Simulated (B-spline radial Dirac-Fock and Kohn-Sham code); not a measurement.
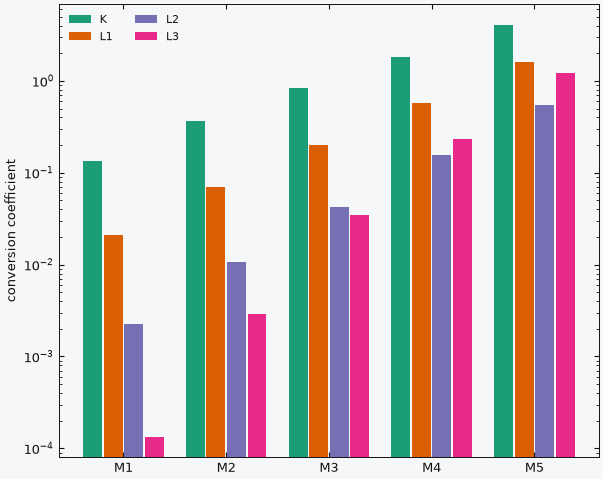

Internal conversion coefficients by shell for magnetic multipoles at a transition energy of 471 keV (K and L shells). Species: astatine (Z = 85). The calculation used a Dirac–Hartree–Slater potential of the neutral atom, no hole, surface-current nucleus (a B-spline radial atomic code).

**Which of the shells shown converts most for M2?**

K, with α = 0.366 out of 0.450 for those shown.
